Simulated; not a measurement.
# SiGe ([001] superlattice of 4 + 4 atomic layers, cell built by hand): band edges, effective masses and transport

How do electrons and holes move in SiGe ([001] superlattice of 4 + 4 atomic layers, cell built by hand)? Find the band edges, their curvature and the transport coefficients against doping.

Program: an electronic-structure code. Level of theory: DFT r2SCAN, scalar-relativistic, plane waves, PAW; PAW set soft_1. Results are calculated unless marked as measured.

The structure was built from a prototype and need not be the compound's stable phase.

**1. Starting point**

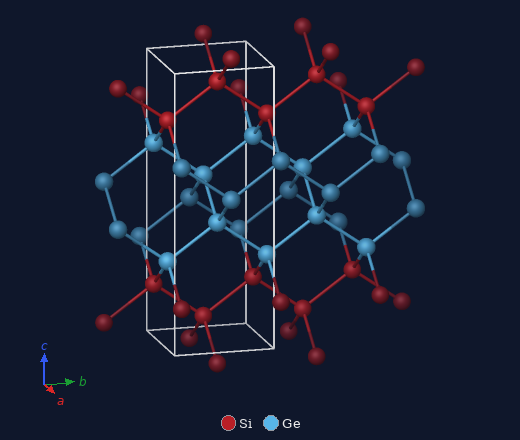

The cell as given, slightly off an axis (silicon red, germanium blue). 1×2×1 cells are drawn. Some periodic images of atoms are drawn too.

**2. A first look on a coarse mesh**

A cheap first run: it tells metal from semiconductor and sets the mesh and the occupations of what follows.

input.yaml

```yaml
crystal:
  lattice:
    - [3.92, 0.0, 0.0]
    - [0.0, 3.92, 0.0]
    - [0.0, 0.0, 11.08]
  atoms:
    - { symbol: Si, position: [0.75, 0.0, 0.8125] }
    - { symbol: Si, position: [0.75, 0.5, 0.9375] }
    - { symbol: Si, position: [0.25, 0.5, 0.0625] }
    - { symbol: Si, position: [0.25, 0.0, 0.1875] }
    - { symbol: Ge, position: [0.75, 0.0, 0.3125] }
    - { symbol: Ge, position: [0.75, 0.5, 0.4375] }
    - { symbol: Ge, position: [0.25, 0.5, 0.5625] }
    - { symbol: Ge, position: [0.25, 0.0, 0.6875] }
kpoints:
  mp_grid: { grid: [6, 6, 2] }
hamiltonian:
  xc: r2scan
  pseudopotentials: { kind: paw, paw: { folder: soft_1 } }
scf:
  occupations: { method: gaussian, width: 0.1 }
output:
  forces: true
  stress: true
  eigenvalues: true
```

Started as:

```sh
> dft run input.yaml --threads 4 --pin off --max-ram 10240MiB --backend cpu --events-out ev --progress --plain --runs-dir out
```

Numbers of over 12 decimals in the logs are rounded to 6 here.

The program printed:

```text
Engine: dft, x86_64-unknown-linux-gnu
Pseudopotentials: kind: paw
Pseudopotential: Si, paw, valence charge 4, recommended cutoff 500 eV (meta_gga), soft_1/Si.paw
Pseudopotential: Ge, paw, valence charge 14, recommended cutoff 500 eV (meta_gga), soft_1/Ge.paw
Functional definition: r2SCAN
  parameter k0 = 0.174
  parameter k1 = 0.065
  parameter a1 = 4.9479
  exchange = r2scan_x(k0 = k0, k1 = k1, a1 = a1)
  correlation = r2scan_c
Crystal: 8 atoms, lattice volume = 170.260 Å³
Basis set: ecut = 500 eV, 4297 PW (Γ), exchange–correlation on 120×120×324 points (64 copies of the dense FFT grid, shifted against one another)
Bands: 44, of which v1, the nominal top of the filled ones, is band 36 counted from 1 (35 counted from 0)
Symmetry: 8 space group operations
Space group: Pmma (ITA 51), of the structure as read, at distance tolerance 5.5e-5 Å
k-points: 32 of 72
Non-local potential: Si, projectors of the file, l = 0: 2, l = 1: 2, l = 2: 1
Non-local potential: Ge, projectors of the file, l = 0: 2, l = 1: 2, l = 2: 3, l = 3: 1
PAW form: soft (Blöchl's): semilocal exchange-correlation on the pseudo side does not see the compensation charge
PAW frozen core: Si, regenerated for the run's functional (the file was generated under x = pbe(κ = 0.804, μ = 0.219515), c = pbe(β = 0.066725))
PAW frozen core: Ge, regenerated for the run's functional (the file was generated under x = pbe(κ = 0.804, μ = 0.219515), c = pbe(β = 0.066725))
PAW one-centre angular grid: Si, 302 points (default); XC on 160 Gauss nodes
PAW one-centre angular grid: Ge, 590 points (default); XC on 160 Gauss nodes
Initial density: superposition of atomic densities (chi_scale 0.1, normalization cell, long waves kept (reshape's long-wave potential 0.36 eV rms))
Initial wavefunctions: pseudopotential atomic-orbital guess
Functional: x = r2scan, c = r2scan; τ floored in thin density (d = 2e-4 eV/Å³)
SCF iter   1: F=—  HF=-19767.698992 eV  |F-HF|=—  |Δ(HF+E_count)|=         —  Δρ=4.25e-2  dr2=3.62e0  dr2_τ=3.54e-2  ethr=3.10e-3  ⟨swp⟩=7.6  Hψ=6146  notcnv=0
preconditioner: auto → Resta (q_TF=auto, 2.364 Å⁻¹)  ε∞=4.5  [insulator: Δε(μ)=0.491 eV  Ē_g=8.643 eV  σ=0.100 eV  W_gap=1.00  n_scr=48 (ndim 8)  ℏωp=16.1 eV  f_vac=0.000  D(μ)=0.00/eV (n_scr^D=0)  ε∞_Penn≈4.5]
SCF iter   2: F=—  HF=-19767.616321 eV  |F-HF|=—  |Δ(HF+E_count)|=   8.27e-2  Δρ=2.60e-2  dr2=1.02e0  dr2_τ=2.97e-3  ethr=3.10e-3  ⟨swp⟩=2.5  Hψ=1888  notcnv=0  defer=100
SCF iter   3: F=—  HF=-19767.728555 eV  |F-HF|=—  |Δ(HF+E_count)|=   1.12e-1  Δρ=5.30e-3  dr2=7.60e-2  dr2_τ=7.34e-4  ethr=1.42e-3  ⟨swp⟩=2.4  Hψ=1514  notcnv=0  defer=100
SCF iter   4: F=—  HF=-19767.729683 eV  |F-HF|=—  |Δ(HF+E_count)|=   1.13e-3  Δρ=1.36e-3  dr2=3.08e-3  dr2_τ=2.77e-5  ethr=1.06e-4  ⟨swp⟩=2.9  Hψ=2245  notcnv=0  defer=100
SCF iter   5: F=—  HF=-19767.730895 eV  |F-HF|=—  |Δ(HF+E_count)|=   1.21e-3  Δρ=6.37e-4  dr2=7.29e-4  dr2_τ=8.26e-6  ethr=4.28e-6  ⟨swp⟩=2.0  Hψ=2458  notcnv=0  defer=100
SCF iter   6: F=—  HF=-19767.730391 eV  |F-HF|=—  |Δ(HF+E_count)|=   5.05e-4  Δρ=1.09e-4  dr2=1.90e-5  dr2_τ=2.81e-7  ethr=1.01e-6  ⟨swp⟩=2.0  Hψ=2482  notcnv=0  defer=100
SCF iter   7: F=—  HF=-19767.730419 eV  |F-HF|=—  |Δ(HF+E_count)|=   2.85e-5  Δρ=2.42e-5  dr2=1.19e-6  dr2_τ=9.86e-9  ethr=2.63e-8  ⟨swp⟩=2.0  Hψ=1928  notcnv=0  defer=100
SCF iter   8: F=-19767.730419 eV  HF=-19767.730420 eV  |F-HF|=9.08e-8  |Δ(HF+E_count)|=   5.13e-7  Δρ=8.26e-6  dr2=6.57e-8  dr2_τ=7.43e-10  ethr=1.39e-10  ⟨swp⟩=13.7  Hψ=7243  notcnv=0
SCF 1 converged in 8 iterations: F = -19767.730419 eV  dr2 = 6.57e-8
  greatest PAW one-centre occupation: 0.998 electrons in one spin orbital (limit 2), on the Ge atom at site 6 (counted from 0), in its partial waves of l = 2
SCF converged after 8 iterations
Free energy (F): -19767.730419 eV
Harris-Foulkes:  -19767.730420 eV  (|F-HF|=9.08e-8)
Internal energy: -19767.730419 eV  (E = F + TS)
E sigma→0 (E₀):  -19767.730419 eV
Fermi energy:    7.718773 eV
--- Per-component energies (eV) ---
  E_band       = -652.559537
  E_kinetic    = 533.065357
  E_local      = -13621.182697  (includes V_loc(G=0)·N_el)
  E_nonlocal   = 962.518520
  E_hartree    = 6574.031923
  E_xc         = -474.373888
  E_vxc        = -476.576000  (∫ρ·V_xc dr)
  E_paw        = -10179.936978  (= ΣΔE_a)
  E_vpaw       = -1220.556854  (= ΣTr[D̂ρ^β])
  E_aug_tail   = 0.000039  (compensation charges beyond the density's cutoff)
  E_vtau       = 22.136835  (kinetic-family band-sum trace: ∫τ·v_τ [+ j·A + Jᵃ·Aᵃ] dr)
  E_ewald      = -3557.203921
  E_core_change = -4.648775  (= ΣΔE_core)
  E_smearing   = -0.000000  (= −TS)
  E_closure    = 0.000000  (closes the sum)
  Σ components = -19767.730419   (vs F -19767.730419, Δ=0.00e0)
--- Forces (eV/Å), atoms counted from 1 ---
  atom   1  Si     0.00000000     0.00000000     0.45840207
  atom   2  Si     0.00000000     0.00000000    -0.00441766
  atom   3  Si     0.00000000     0.00000000     0.00441766
  atom   4  Si     0.00000000     0.00000000    -0.45840207
  atom   5  Ge     0.00000000     0.00000000    -0.52657885
  atom   6  Ge     0.00000000     0.00000000    -0.00122327
  atom   7  Ge     0.00000000     0.00000000     0.00122327
  atom   8  Ge     0.00000000     0.00000000     0.52657885
  max |Σ_I F_I| component: 1.11e-16 eV/Å
--- Stress (GPa, compression-positive) ---
        0.471432       0.000000       0.000000
        0.000000       0.615229       0.000000
        0.000000       0.000000       0.335120
  P = ⅓ Tr σ = 0.4739 GPa (4.739 kbar)
--- Band table (eV; the first three rows and the last of 32) ---
  k-point 0: bands = [... 32 lower, 5.2625, 7.3534, 7.3538, 7.3582, 8.2241, 8.2885, 8.5959, 8.7040, ... 4 higher]
  k-point 1: bands = [... 32 lower, 6.3415, 6.3646, 6.5465, 6.5716, 8.0674, 8.1878, 9.1456, 9.1956, ... 4 higher]
  k-point 2: bands = [... 32 lower, 5.4067, 5.4563, 6.4115, 7.2033, 8.5056, 9.4292, 9.4532, 9.9121, ... 4 higher]
  k-point 31: bands = [... 32 lower, 3.7008, 3.7008, 3.7354, 3.7354, 9.3123, 9.3123, 9.4671, 9.4671, ... 4 higher]
```

It took 26 s on 4 threads of Intel Xeon at 2.50GHz (Skylake/Cascade Lake), shared host; peak memory 0.95 GiB; 63 s of CPU time.

In the SCF lines HF is the Harris–Foulkes energy and dr2 the Hartree energy of the density residual, in eV; the loop may stop once dr2 is under the threshold and the program's other checks hold. Hψ counts applications of the Hamiltonian.

This step gave:

```
free energy                         : -19767.7304 eV
pressure                            : 0.4739 GPa
energy per atom                     : -2470.9663 eV
volume per atom                     : 21.28 Å³/atom
VBM k                               : 0, 0, 0
CBM k                               : 0, 0, -0.5
gap on the ground-state mesh        : 0.7092 eV
direct gap on the ground-state mesh : 0.8659 eV
```

Force by atom:

```
atom  x (eV/Å)  y (eV/Å)  z (eV/Å)   size
 Si1     0.000     0.000     0.458  0.458
 Si2     0.000     0.000    -0.004  0.004
 Si3     0.000     0.000     0.004  0.004
 Si4     0.000     0.000    -0.458  0.458
 Ge5     0.000     0.000    -0.527  0.527
 Ge6     0.000     0.000    -0.001  0.001
 Ge7     0.000     0.000     0.001  0.001
 Ge8     0.000     0.000     0.527  0.527
```

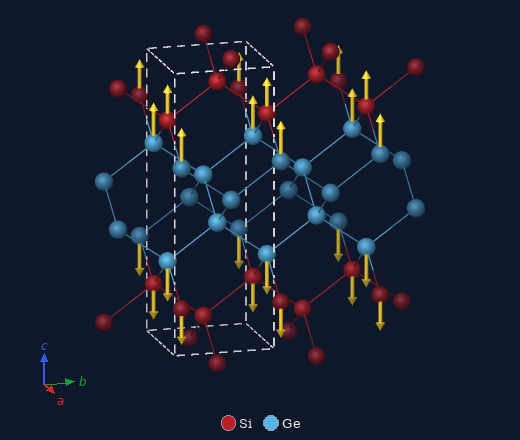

Force as arrows, the longest 0.527 eV/Å. 1×2×1 cells are drawn. Some periodic images of atoms are drawn too.

The cell starts near rest (0.5 GPa), and the mesh shows a gap of 0.71 eV.

**3. Relaxing the structure, k-mesh 6×6×2**

Gaps and masses hang on the geometry, which is therefore relaxed at this level first.

input.yaml, as its differences from that of step 2:

```diff
@@ -20,3 +20,3 @@
 scf:
-  occupations: { method: gaussian, width: 0.1 }
+  occupations: { method: gaussian, width: 0.02 }
 output:
@@ -25 +25,6 @@
   eigenvalues: true
+relax:
+  adjacent_minimum: "off"
+  f_tol: 0.005
+  max_steps: 80
+  cell: { stress_tol: 0.05 }
```

The program printed:

```text
[...]
Crystal: 8 atoms, lattice volume = 170.260 Å³
Basis set: ecut = 500 eV, 4297 PW (Γ), exchange–correlation on 120×120×324 points (64 copies of the dense FFT grid, shifted against one another)
Bands: 44, of which v1, the nominal top of the filled ones, is band 36 counted from 1 (35 counted from 0)
Symmetry: 8 space group operations
[...]
k-points: 32 of 72
[...]
SCF iter   1: F=—  HF=-19767.698946 eV  |F-HF|=—  |Δ(HF+E_count)|=         —  Δρ=4.24e-2  dr2=3.62e0  dr2_τ=3.54e-2  ethr=3.10e-3  ⟨swp⟩=8.0  Hψ=6101  notcnv=0
[...]
SCF iter   8: F=-19767.730419 eV  HF=-19767.730420 eV  |F-HF|=7.68e-8  |Δ(HF+E_count)|=   5.23e-7  Δρ=8.01e-6  dr2=5.84e-8  dr2_τ=6.84e-10  ethr=1.39e-10  ⟨swp⟩=13.9  Hψ=7147  notcnv=0
SCF 1 converged in 8 iterations: F = -19767.730419 eV  dr2 = 5.84e-8
[...]
relax step   1: F+E_penalty+E_count = -19767.73041945 eV  Δ(F+E_penalty+E_count) = +0.000e0 eV  max|allowed force component| = 5.266e-1 eV/Å  Δτ_max = 0.0000 Å  P = +0.474 GPa  Ω = 170.260 Å³  (8 SCF iters, dr2 threshold 1.00e-7 eV, accepted)
Crystal: 8 atoms, lattice volume = 171.089 Å³
Basis set: ecut = 500 eV, 4353 PW (Γ), exchange–correlation on 120×120×324 points (64 copies of the dense FFT grid, shifted against one another)
[...]
iter 1 solved again at ethr=6.73e-5 eV; its pass at ethr=3.10e-3 eV (dr2=4.84e-2 eV) is discarded
[...]
SCF iter   7: F=-19767.798809 eV  HF=-19767.798809 eV  |F-HF|=1.02e-7  |Δ(HF+E_count)|=   9.70e-7  Δρ=1.03e-5  dr2=1.85e-7  dr2_τ=2.02e-9  ethr=1.11e-9  ⟨swp⟩=7.0  Hψ=6288  notcnv=0
SCF 2 converged in 7 iterations: F = -19767.798809 eV  dr2 = 1.85e-7
relax step   2: F+E_penalty+E_count = -19767.79880882 eV  Δ(F+E_penalty+E_count) = -6.839e-2 eV  max|allowed force component| = 1.386e-1 eV/Å  Δτ_max = 0.1017 Å  P = +0.020 GPa  Ω = 171.089 Å³  energy of the carried Pulay correction = -1.124e-4 eV  (7 SCF iters, dr2 threshold 8.00e-7 eV, accepted)
Crystal: 8 atoms, lattice volume = 171.070 Å³
Basis set: ecut = 500 eV, 4361 PW (Γ), exchange–correlation on 120×120×324 points (64 copies of the dense FFT grid, shifted against one another)
[...]
SCF iter   6: F=-19767.806325 eV  HF=-19767.806325 eV  |F-HF|=2.69e-8  |Δ(HF+E_count)|=   1.45e-7  Δρ=6.03e-6  dr2=6.90e-8  dr2_τ=7.65e-10  ethr=1.11e-9  ⟨swp⟩=5.0  Hψ=5160  notcnv=0
SCF 3 converged in 6 iterations: F = -19767.806325 eV  dr2 = 6.90e-8
relax step   3: F+E_penalty+E_count = -19767.80632468 eV  Δ(F+E_penalty+E_count) = -7.516e-3 eV  max|allowed force component| = 1.848e-2 eV/Å  Δτ_max = 0.0238 Å  P = +0.004 GPa  Ω = 171.070 Å³  energy of the carried Pulay correction = -1.098e-4 eV  (6 SCF iters, dr2 threshold 8.00e-7 eV, accepted)
[...]
relax step   4: F+E_penalty+E_count = -19767.80634712 eV  Δ(F+E_penalty+E_count) = -2.245e-5 eV  max|allowed force component| = 4.815e-3 eV/Å  Δτ_max = 0.0013 Å  P = +0.001 GPa  Ω = 171.076 Å³  energy of the carried Pulay correction = -1.107e-4 eV  (4 SCF iters, dr2 threshold 2.13e-8 eV, accepted)
[...]
SCF iter   1: F=—  HF=-19767.806417 eV  |F-HF|=—  |Δ(HF+E_count)|=         —  Δρ=4.72e-6  dr2=2.17e-8  dr2_τ=3.89e-9  ethr=1.03e-6  ⟨swp⟩=3.0  Hψ=9457  notcnv=0
eigensolver tolerance schedule: the retry pair's looser diagonalisation over-reported the residual by 34241.63 of it (diagonalisation noise at an unbounded share of the residual, at the tolerance the schedule requests for it); recorded, not acted on — ethr = c·dr2/N_el stays at c = 1.0e-1
[...]
SCF iter   2: F=—  HF=-19767.806443 eV  |F-HF|=—  |Δ(HF+E_count)|=   2.63e-5  Δρ=3.18e-6  dr2=1.11e-8  dr2_τ=4.56e-10  ethr=3.02e-11  ⟨swp⟩=3.7  Hψ=3749  notcnv=0
[...]
SCF iter   6: F=-19767.806443 eV  HF=-19767.806443 eV  |F-HF|=7.28e-12  |Δ(HF+E_count)|=  7.28e-12  Δρ=1.32e-7  dr2=2.50e-11  dr2_τ=2.69e-13  ethr=1.00e-12  ⟨swp⟩=4.3  Hψ=4414  notcnv=0
SCF 5 converged in 6 iterations: F = -19767.806443 eV  dr2 = 2.50e-11
relax step   5: F+E_penalty+E_count = -19767.80644292 eV  Δ(F+E_penalty+E_count) = -9.580e-5 eV  max|allowed force component| = 4.819e-3 eV/Å  Δτ_max = 0.0000 Å  P = +0.001 GPa  Ω = 171.076 Å³  stress off target by 2.60e-2 GPa  SCF on the basis re-selected at this cell (its energy is not comparable with the rows above)  (6 SCF iters)
basis re-selected at this cell: Δ(F+E_penalty+E_count) = -9.580e-5 eV, ΔP = +0.000 GPa vs the last step (what re-selecting the basis moved, of the pressure what is left beyond the Pulay correction that the steps carried, after the strain that the cell walked since its last selection, with what the two solves' SCF thresholds leave and, on support functions, any second-order correction that the steps lacked; it is no m [...]
SCF converged after 6 iterations
Free energy (F): -19767.806443 eV
[...]
Internal energy: -19767.806443 eV  (E = F + TS)
E sigma→0 (E₀):  -19767.806443 eV
Fermi energy:    7.601056 eV
[...]
--- Forces (eV/Å), atoms counted from 1 ---
  atom   1  Si     0.00000000     0.00000000    -0.00107748
  atom   2  Si     0.00000000     0.00000000    -0.00130207
  atom   3  Si     0.00000000     0.00000000     0.00130207
  atom   4  Si     0.00000000     0.00000000     0.00107748
  atom   5  Ge     0.00000000     0.00000000    -0.00422439
  atom   6  Ge     0.00000000     0.00000000     0.00481895
  atom   7  Ge     0.00000000     0.00000000    -0.00481895
  atom   8  Ge     0.00000000     0.00000000     0.00422439
  max |Σ_I F_I| component: 0.00e0 eV/Å
--- Stress (GPa, compression-positive) ---
        0.026036       0.000000       0.000000
        0.000000      -0.019045       0.000000
        0.000000       0.000000      -0.004153
  P = ⅓ Tr σ = 0.0009 GPa (0.009 kbar)
--- Band table (eV; the first three rows and the last of 32) ---
  k-point 0: bands = [... 32 lower, 5.2846, 7.2691, 7.3004, 7.3262, 7.9628, 8.0859, 8.5799, 8.8061, ... 4 higher]
  k-point 1: bands = [... 32 lower, 6.2287, 6.2566, 6.5446, 6.6024, 7.8759, 8.0251, 9.0476, 9.1628, ... 4 higher]
  k-point 2: bands = [... 32 lower, 5.3737, 5.5212, 6.3447, 7.1488, 8.3698, 9.2552, 9.3626, 9.8196, ... 4 higher]
  k-point 31: bands = [... 32 lower, 3.7395, 3.7395, 3.7497, 3.7497, 9.2059, 9.2059, 9.3642, 9.3642, ... 4 higher]
--- Relaxed structure (4 steps of the walk, 4 accepted, 1 SCFs on fresh bases) ---
  F+E_penalty+E_count = -19767.80644292 eV   max|allowed force component| = 4.819e-3 eV/Å   (the final SCF, on the basis selected at the relaxed cell)
  cell:  # Å, volume = 171.0760 Å³
    - [3.928777, 0.0, 0.0]
    - [0.0, 3.927907, 0.0]
    - [0.0, 0.0, 11.085889]
  atoms:
    - { symbol: Si, position: [0.750000, 0, 0.819220] }
    - { symbol: Si, position: [0.750000, 0.5, 0.939542] }
    - { symbol: Si, position: [0.25, 0.5, 0.060458] }
    - { symbol: Si, position: [0.25, 0, 0.180780] }
    - { symbol: Ge, position: [0.750000, 0, 0.305454] }
    - { symbol: Ge, position: [0.750000, 0.5, 0.435355] }
    - { symbol: Ge, position: [0.25, 0.5, 0.564645] }
    - { symbol: Ge, position: [0.25, 0, 0.694546] }
```

Wall time 2.3 min (4 threads); peak memory 1 GiB.

Relaxation path:

```
step  energy less that of the first step (eV)  largest force component (eV/Å)  pressure (GPa)  volume (Å³)
   1                                   0.0000                          0.5266            0.47       170.26
   2                                  -0.0684                          0.1386            0.02       171.09
   3                                  -0.0759                          0.0185            0.00       171.07
   4                                  -0.0759                          0.0048            0.00       171.08
  5*                                  -0.0760                          0.0048            0.00       171.08
```

Relaxation steps marked * repeat the geometry before them on a plane-wave basis chosen anew for their cell, so energy and pressure can jump there.

The run keeps the 8 symmetry operations that it works with, so distortions that break them were not tested.

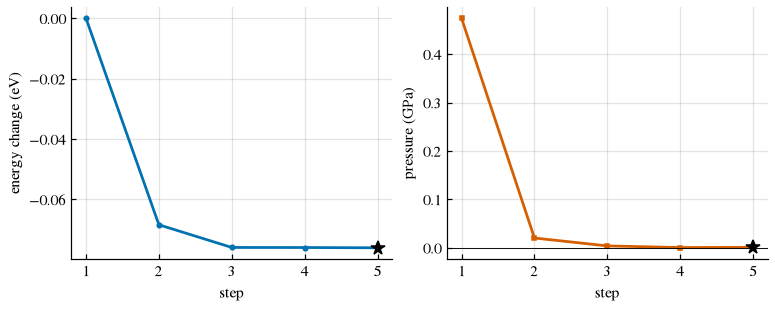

Energy and pressure along the relaxation. Stars mark steps on a basis chosen anew.

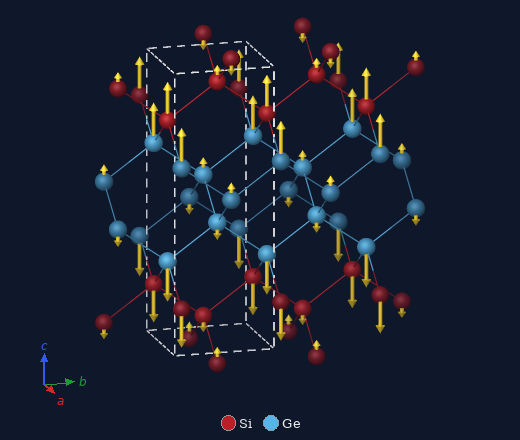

Displacements in the relaxation, exaggerated, measured against the changing cell; the longest in the cell stands for 0.08 Å. 1×2×1 cells are drawn. Some periodic images of atoms are drawn too.

```
conventional cell, symmetrised  before   after  change
                         a (Å)   3.920   3.929  +0.2 %
                         b (Å)   3.920   3.928  +0.2 %
                         c (Å)  11.080  11.086  +0.1 %
              volume (Å³/atom)   21.28   21.38  +0.5 %
```

The atoms that moved most (Å, as changes of fractional coordinates times the final cell):

```
atom     dx     dy      dz  length
 Ge8  0.000  0.000   0.078   0.078
 Ge5  0.000  0.000  -0.078   0.078
 Si1  0.000  0.000   0.074   0.074
 Si4  0.000  0.000  -0.074   0.074
 Ge7  0.000  0.000   0.024   0.024
 Ge6  0.000  0.000  -0.024   0.024
 Si3  0.000  0.000  -0.023   0.023
 Si2  0.000  0.000   0.023   0.023
```

Numbers from this step:

```
free energy                         : -19767.8064 eV
pressure                            : 9.46e-4 GPa
energy per atom                     : -2470.9758 eV
volume per atom                     : 21.38 Å³/atom
gap on the ground-state mesh        : 0.5498 eV
direct gap on the ground-state mesh : 0.6366 eV
```

The relaxation ends with a largest force component of 0.0048 eV/Å and a pressure of 0.00 GPa.

[end of part 1 of 4]

[Launcher and loader lines and one remark on files are left out of these logs.]

[Logs are printed without paths, hosts, clocks, repeated set-up lines and the standing remarks that a program may print on its own settings, such as how far it seeks lower states.]

[Hosts, paths, dates, database ids (printed as entryN), source tags and the programs' standing remarks are cut or masked in the printed files.]
